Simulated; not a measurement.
## Nudged elastic band, with input and output: CH₈OSn (part 2 of 2)

CH₈OSn; RKS revPBE-D4/def2-mTZVP. It belongs to a series of runs on one base structure; here: band between the two ends.

Geometry of the input (Å):
```
Sn -0.7601  1.5438  0.6457
O  -0.3243  -0.0138  1.8583
H  -1.8296  0.8629  -0.5149
H  -1.5081  2.7855  1.5955
H  0.7053  2.1188  -0.0712
H  0.6414  -1.4810  -0.1589
C  0.7557  -1.5189  -1.2496
H  -0.0648  0.2994  2.7454
H  1.3714  -2.3851  -1.5271
H  1.2456  -0.6012  -1.6032
H  -0.2324  -1.6104  -1.7200
```

## Output, continued
```
NEB iter  42: max|band force component| = 6.955e-2 eV/Å  barrier→ = 1.9810 eV  barrier← = 1.6499 eV  CI = image 5  Δτ_max = 0.0203 Å  (219 SCF iters)
the calculation of the forces begins
reference -9046.54623774 eV, -332.4544422678 hartree; 22, 22 occupied and 81, 81 virtual orbitals, 1065 factors
1065 factors; their error is unknown
mean field evaluation 2400: about -8939.2726 eV, gradient 1.8e2 eV
mean field -9044.83127879 eV, -332.3914186885 hartree, gradient 2.2e-5 eV, S^2 0.000000; 1 other end points of the search recorded, 0 dependent functions left out
the calculation of the forces begins
reference -9044.83134740 eV, -332.3914212101 hartree; 22, 22 occupied and 81, 81 virtual orbitals, 1065 factors
NEB iter  43: max|band force component| = 4.226e-2 eV/Å  barrier→ = 1.9806 eV  barrier← = 1.6495 eV  CI = image 5  Δτ_max = 0.0000 Å  (519 SCF iters)
```

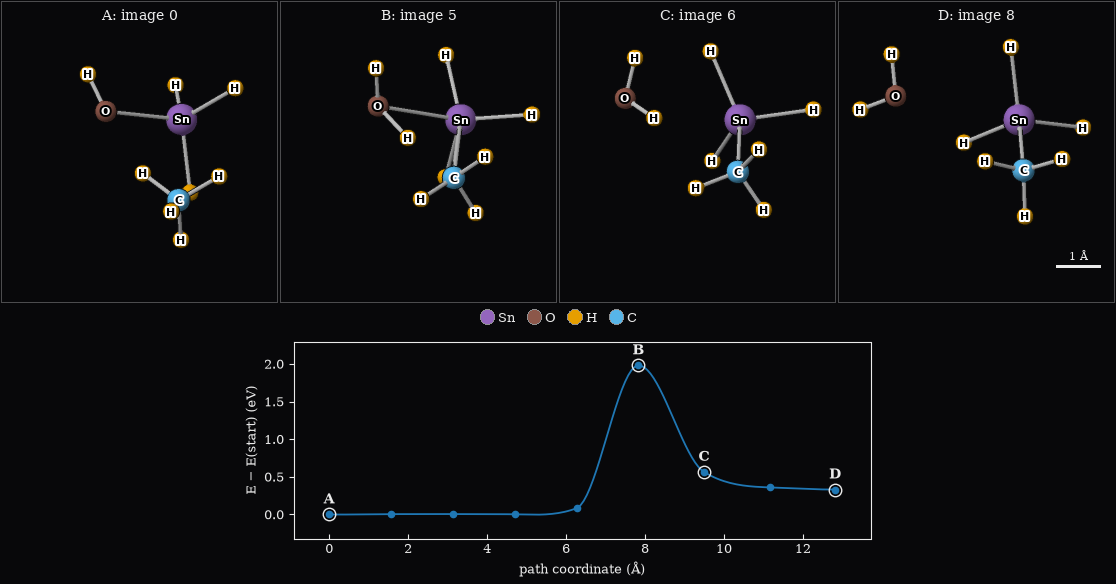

Fig. 1: Images of the last band (counted from 0; ball-and-stick, seen at a tilt) above the energy along the path; the line is a cubic interpolation that uses the forces. The highest image is number 5, 1.981 eV above the start and 1.649 eV above the end (the climbing image); the end lies 0.331 eV above the start. The path is 12.82 Å long. The band converged in 43 iterations.

```
Total energy: -9045.37023671 eV, -332.4112250271 hartree
Atom 0 at    -0.535581     1.174471     0.179178 Å, force    -0.004006     0.012124     0.004990 eV/Å
Atom 1 at     0.609015    -0.187958     1.579414 Å, force    -0.020481     0.010051     0.018834 eV/Å
Atom 2 at    -0.182093     1.685547    -1.442889 Å, force    -0.002447    -0.004823    -0.001368 eV/Å
Atom 3 at    -2.185526     0.774819     0.465338 Å, force     0.005787    -0.001902     0.001501 eV/Å
Atom 4 at    -0.048716     2.507105     1.194430 Å, force     0.004309    -0.005015    -0.001775 eV/Å
Atom 5 at     0.506685    -0.749898     0.533097 Å, force     0.011328    -0.007732    -0.000129 eV/Å
Atom 6 at     0.092713    -1.130616    -0.828637 Å, force    -0.003965    -0.013597    -0.001928 eV/Å
Atom 7 at     1.532584     0.103169     1.726046 Å, force     0.003347    -0.000042    -0.007045 eV/Å
Atom 8 at     0.232115    -2.179864    -0.508883 Å, force     0.002926     0.005108    -0.003539 eV/Å
Atom 9 at     0.867264    -0.889509    -1.569442 Å, force     0.000788     0.000693    -0.008539 eV/Å
Atom 10 at    -0.888358    -1.107267    -1.327655 Å, force     0.002414     0.005136    -0.001003 eV/Å
Dipole moment:     0.185976     0.110660    -0.043176 e Å
this run last wrote the band of iteration 43 to [file]
```

## The last band as extended XYZ (Å, eV, eV/Å)
```
11
Properties=species:S:1:pos:R:3:forces:R:3 image=0 energy=-9047.35075
Sn   -0.7601    1.5438    0.6457   -0.0055   0.0263   0.0027
O    -0.3243   -0.0138    1.8583    0.0082  -0.0042   0.0155
H    -1.8296    0.8629   -0.5149   -0.0029  -0.0005  -0.0040
H    -1.5081    2.7855    1.5955    0.0041  -0.0102  -0.0014
H     0.7053    2.1188   -0.0712   -0.0024  -0.0001  -0.0012
H     0.6414   -1.4810   -0.1589    0.0006  -0.0014  -0.0065
C     0.7557   -1.5189   -1.2496    0.0036  -0.0003   0.0046
H    -0.0648    0.2994    2.7454   -0.0038  -0.0056  -0.0131
H     1.3714   -2.3851   -1.5271   -0.0035   0.0017   0.0037
H     1.2456   -0.6012   -1.6032    0.0004  -0.0045   0.0005
H    -0.2324   -1.6104   -1.7200    0.0012  -0.0011  -0.0007
11
Properties=species:S:1:pos:R:3:forces:R:3 image=1 energy=-9047.34625
Sn   -0.7185    1.7778    0.7404    0.0001  -0.0003   0.0005
O    -0.0428    0.1292    1.6956   -0.0008  -0.0003  -0.0002
H    -1.2933    1.1461   -0.7502   -0.0012  -0.0005   0.0004
H    -1.9742    2.4949    1.6931    0.0003   0.0009   0.0005
H     0.5969    2.8833    0.5279    0.0007  -0.0007  -0.0012
H     0.5860   -1.4720   -0.2451   -0.0001  -0.0001   0.0001
C     0.6499   -1.7519   -1.3035    0.0003   0.0005  -0.0002
H     0.1824    0.3298    2.6235   -0.0003   0.0001   0.0001
H     1.1928   -2.7013   -1.4048    0.0002   0.0001   0.0000
H     1.1828   -0.9695   -1.8613    0.0005   0.0002   0.0002
H    -0.3619   -1.8664   -1.7155    0.0003   0.0001  -0.0002
11
Properties=species:S:1:pos:R:3:forces:R:3 image=2 energy=-9047.34522
Sn   -0.5851    1.8872    0.7528    0.0017  -0.0012   0.0004
O     0.3897    0.3177    1.5732   -0.0009   0.0014  -0.0005
H    -0.5893    1.4944   -0.9196   -0.0002  -0.0002   0.0001
H    -2.1801    1.9696    1.4215   -0.0002  -0.0004  -0.0004
H     0.2996    3.3353    1.0971   -0.0003   0.0004   0.0004
H     0.5677   -1.4744   -0.2832    0.0001  -0.0003   0.0002
C     0.4314   -1.8888   -1.2892    0.0001   0.0004  -0.0005
H     0.5106    0.4428    2.5333    0.0003  -0.0001   0.0002
H     0.8668   -2.8960   -1.3388   -0.0002  -0.0001   0.0003
H     0.9293   -1.2421   -2.0245   -0.0002  -0.0003  -0.0002
H    -0.6406   -1.9458   -1.5228   -0.0001   0.0004   0.0001
11
Properties=species:S:1:pos:R:3:forces:R:3 image=3 energy=-9047.34892
Sn   -0.4633    1.7957    0.6795    0.0171  -0.0253   0.0139
O     0.8558    0.4844    1.4789   -0.0298   0.0384   0.0048
H    -0.0765    1.7833   -0.9951    0.0028  -0.0005  -0.0030
H    -2.0692    1.2279    0.9848    0.0031  -0.0050  -0.0044
H    -0.2084    3.3411    1.4184    0.0019   0.0010  -0.0032
H     0.5883   -1.4835   -0.2431    0.0011   0.0033  -0.0013
C     0.1976   -1.8578   -1.1973   -0.0005  -0.0020   0.0042
H     0.9776    0.6627    2.4308    0.0076  -0.0172  -0.0135
H     0.3889   -2.9364   -1.2784   -0.0001   0.0021   0.0016
H     0.6945   -1.3379   -2.0274   -0.0023   0.0030   0.0003
H    -0.8853   -1.6794   -1.2510   -0.0007   0.0022   0.0005
11
Properties=species:S:1:pos:R:3:forces:R:3 image=4 energy=-9047.26665
Sn   -0.4832    1.5219    0.5850    0.0158   0.0577   0.0645
O     0.5932    0.2143    1.7011   -0.0206   0.0681   0.0217
H     0.0567    1.6006   -1.0583    0.0464  -0.0190   0.0582
H    -2.0741    0.8781    0.6969    0.0170   0.0212   0.0288
H    -0.2936    3.0583    1.3466   -0.0474   0.0929   0.0232
H     0.3768   -1.2010    0.0226   -0.0312  -0.0754  -0.0885
C     0.1309   -1.5384   -0.9934    0.0264  -0.0633  -0.0063
H     1.5446    0.4298    1.6953   -0.0026   0.0623   0.0021
H     0.2005   -2.6318   -1.0236   -0.0027  -0.0818  -0.0884
H     0.8381   -1.0983   -1.7089    0.0065  -0.0407  -0.0233
H    -0.8896   -1.2336   -1.2634   -0.0077  -0.0221   0.0080
11
Properties=species:S:1:pos:R:3:forces:R:3 image=5 energy=-9045.37017
Sn   -0.5356    1.1745    0.1792   -0.0040   0.0121   0.0050
O     0.6090   -0.1880    1.5794   -0.0205   0.0101   0.0188
H    -0.1821    1.6855   -1.4429   -0.0024  -0.0048  -0.0014
H    -2.1855    0.7748    0.4653    0.0058  -0.0019   0.0015
H    -0.0487    2.5071    1.1944    0.0043  -0.0050  -0.0018
H     0.5067   -0.7499    0.5331    0.0113  -0.0077  -0.0001
C     0.0927   -1.1306   -0.8286   -0.0040  -0.0136  -0.0019
H     1.5326    0.1032    1.7260    0.0033   0.0000  -0.0070
H     0.2321   -2.1799   -0.5089    0.0029   0.0051  -0.0035
H     0.8673   -0.8895   -1.5694    0.0008   0.0007  -0.0085
H    -0.8884   -1.1073   -1.3277    0.0024   0.0051  -0.0010
11
Properties=species:S:1:pos:R:3:forces:R:3 image=6 energy=-9046.78560
Sn   -0.7046    1.0499   -0.2385   -0.0309  -0.0238  -0.0928
O     0.7623   -0.5771    2.0183    0.0616  -0.0731   0.0932
H    -0.6550    2.0317   -1.6683   -0.1197   0.0690  -0.0620
H    -2.3307    0.8285    0.2967   -0.0168   0.0202  -0.0010
H     0.1560    1.9650    0.9541    0.0768  -0.1169  -0.0784
H     0.9428   -0.9338    1.1280    0.1007  -0.0454   0.1352
C     0.0293   -0.8721   -1.0089   -0.0306   0.0750  -0.0564
H     1.4258    0.1314    2.1125   -0.0127   0.0020   0.0698
H     0.0242   -1.7294   -0.3211   -0.0618   0.0818   0.0698
H     1.0259   -0.7704   -1.4599    0.0187   0.0150   0.0215
H    -0.6759   -1.1238   -1.8128    0.0146  -0.0039  -0.0989
11
Properties=species:S:1:pos:R:3:forces:R:3 image=7 energy=-9046.99129
Sn   -0.6765    1.1008   -0.4838    0.0008   0.0010  -0.0021
O     0.5352   -0.6844    2.1710    0.0015  -0.0004   0.0029
H    -0.9249    2.2308   -1.7792   -0.0090   0.0040  -0.0024
H    -2.1743    0.8986    0.3548    0.0029   0.0009   0.0041
H     0.4770    1.8232    0.5934    0.0049  -0.0026  -0.0078
H     1.1584   -1.4037    2.3820    0.0021  -0.0086   0.0226
C     0.0419   -0.7803   -1.2835    0.0052   0.0004  -0.0055
H     1.0653    0.1248    2.2965   -0.0049   0.0005   0.0018
H     0.0970   -1.5114   -0.4686   -0.0002   0.0035  -0.0048
H     1.0414   -0.6517   -1.7204   -0.0026   0.0024  -0.0057
H    -0.6404   -1.1468   -2.0622   -0.0008  -0.0012  -0.0032
11
Properties=species:S:1:pos:R:3:forces:R:3 image=8 energy=-9047.01963
Sn   -0.6028    1.0612   -0.4762   -0.0048   0.0024  -0.0114
O     0.6375   -0.7617    2.0226    0.0014  -0.0022   0.0021
H    -1.2244    2.1089   -1.7191   -0.0013   0.0012   0.0014
H    -1.9165    0.6923    0.5889    0.0020  -0.0018   0.0002
H     0.6047    1.9554    0.3860    0.0017  -0.0011   0.0025
H     0.0074   -1.1150    2.6776   -0.0010   0.0036   0.0006
C     0.2233   -0.7227   -1.3889    0.0086   0.0077   0.0055
H     1.1757   -0.1329    2.5383    0.0016  -0.0002  -0.0002
H     0.7147   -1.3206   -0.6128   -0.0056  -0.0107  -0.0036
H     0.9564   -0.4511   -2.1605   -0.0028   0.0046   0.0020
H    -0.5760   -1.3140   -1.8557    0.0004  -0.0034   0.0009
```

## Summary

- outcome: converged
- highest image above the start: 1.981 eV
- highest image above the end: 1.649 eV
- wall time: 8.3 min (CPU time 16 min)
- peak memory: 0.21 GiB

## Notes

Whether the highest image is a saddle point, and of what order, was not checked.

Hardware: 2 threads of Intel Xeon at 2.8 GHz (Skylake/Cascade Lake). The host was shared with other jobs. The program was a development build.
